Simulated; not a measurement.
## Electronic structure of CH$_{2}$O···GeH$_{4}$ in real space

```xyz
9

C     0.0667    0.0487   -2.1503
O    -0.1861   -0.8819   -1.4424
H     0.0665   -0.0402   -3.2545
H     0.3134    1.0470   -1.7374
Ge   -0.0546   -0.0454    1.7073
H    -1.4865   -0.5108    1.4256
H     0.9365   -1.1966    1.5108
H     0.0352    0.4535    3.1604
H     0.3089    1.1256    0.7806
```

Geometry: PBE0-D4/def2-TZVP.

The calculation used RKS PBE0-D4/def2-TZVPPD.

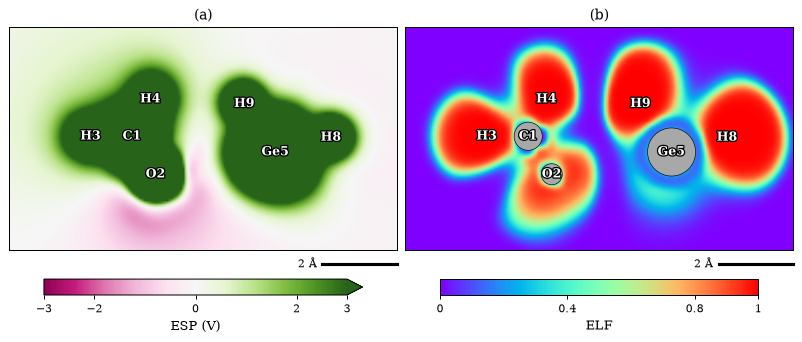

Figure 1. (a) molecular electrostatic potential; (b) electron localisation function on the plane of atoms O2, C1 and H4. Grey discs cover the atomic cores in the ELF map.

What do the fields say about this system?

Answer. Atoms in the plane: C, O, H and Ge. Ge5···O2 (3.26 Å): the ELF dips to about 0 between them (a weak contact between the two molecules). C–O (1.20 Å): the ELF peaks at about 0.85 between the atoms; a short, multiple covalent bond. C–H (1.11 Å): the ELF climbs to about 1 towards the hydrogen, as it does in any bond to H: a covalent bond by its length. Ge–H (1.54 Å): the ELF climbs to about 1 towards the hydrogen. The ELF also peaks beside O2, away from the bonds: lone-pair regions. Outside the dense part of the complex the potential is most negative (−1.5 V) near O2.

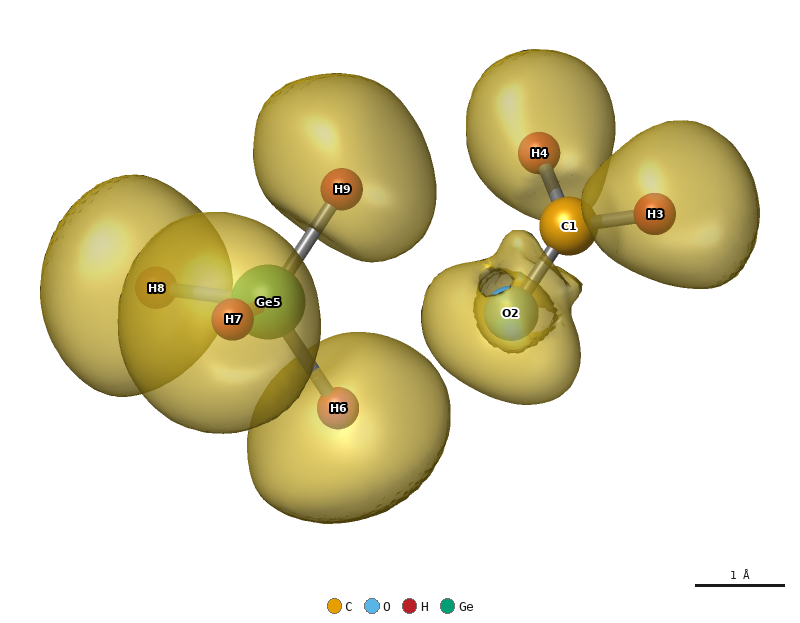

Figure 2. Isosurface of the ELF at 0.75 (yellow), seen at a tilt. Core shells and regions of very low density are left out.

Identify the bonds, lone pairs and shells in this picture.

Answer. The ELF exceeds this value in six regions around hydrogen nuclei and one region on O in which the atom's valence shell and bonds are merged.

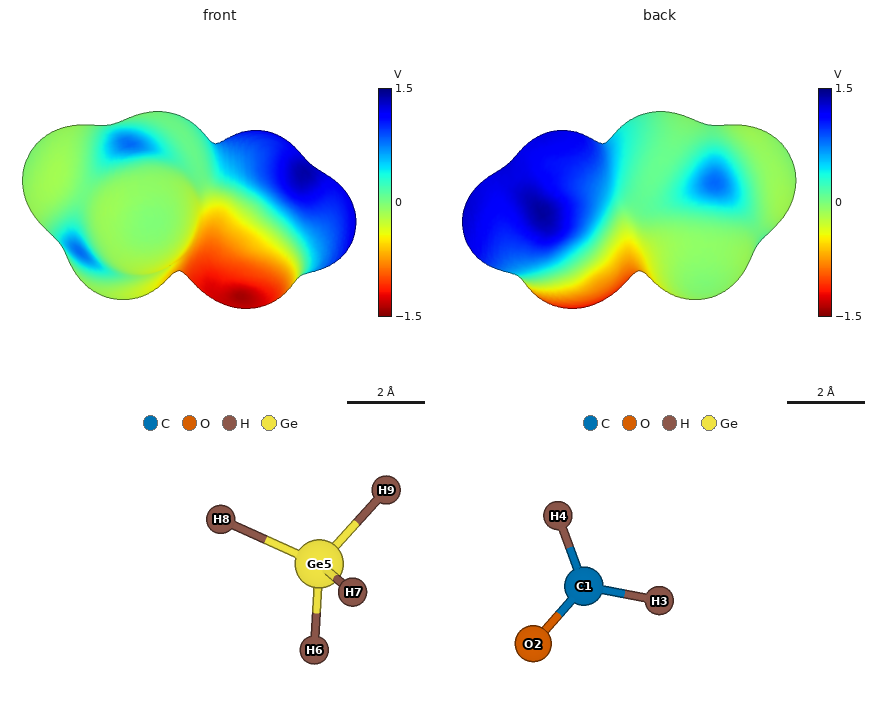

Figure 3. The electrostatic potential painted on the density surface at 0.002 e/bohr³, seen from the front and from behind; red is negative and blue positive. The bare structure is drawn below in the same view.

Which sites attract a positive test charge, and which a negative one?

Answer. A positive charge is drawn to the negative regions and a negative charge to the positive ones. The most negative region (about −1.3 V) lies over O2, the most positive (about +1.4 V) over the π face of C1. O2 is a likely acceptor of a hydrogen bond.

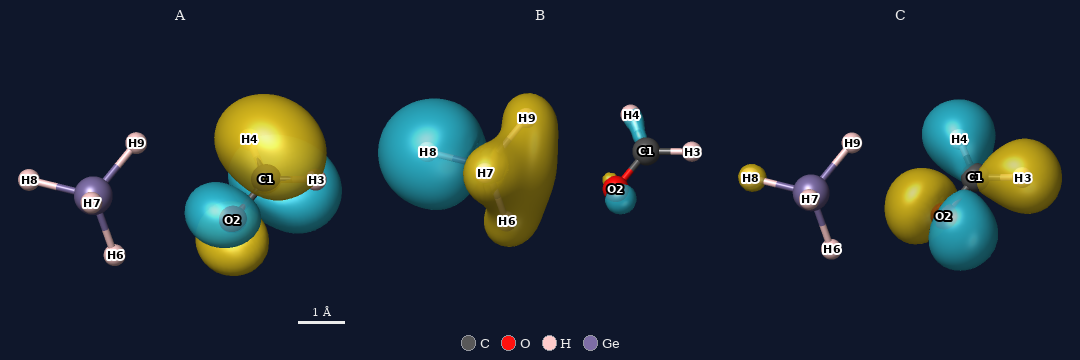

Figure 4. Three frontier orbitals at ±0.1 Å⁻³ᐟ² (yellow and cyan are the two phases), in no order.

Which picture is the HOMO−1, the HOMO and the LUMO?

Answer. B is the HOMO−1 (−9.31 eV). It lies mainly on Ge5 (about 45 %) and H8 (about 35 %). C is the HOMO (−7.98 eV). It lies mainly on O2 (about 60 %), C1 (about 15 %), H3 (about 10 %) and H4 (about 10 %). A is the LUMO (−1.47 eV). Its weight (Hirshfeld) is mainly on C1 (about 50 %), O2 (about 30 %), H3 (about 10 %) and H4 (about 10 %); π-antibonding (π*) across C1–O2.

What is the HOMO–LUMO gap?

Answer. 6.51 eV between the orbital energies.

The PBE0-D4/def2-TZVPPD run behind this (9 atoms in its input) took 2.3 s (wall time) on 4 threads of Arm Neoverse V2. Command: `dft run in.yaml --threads 4 --pin off --events-out ev --progress --plain --max-ram 9574MiB`. The host was shared with other jobs. The program was a development build.
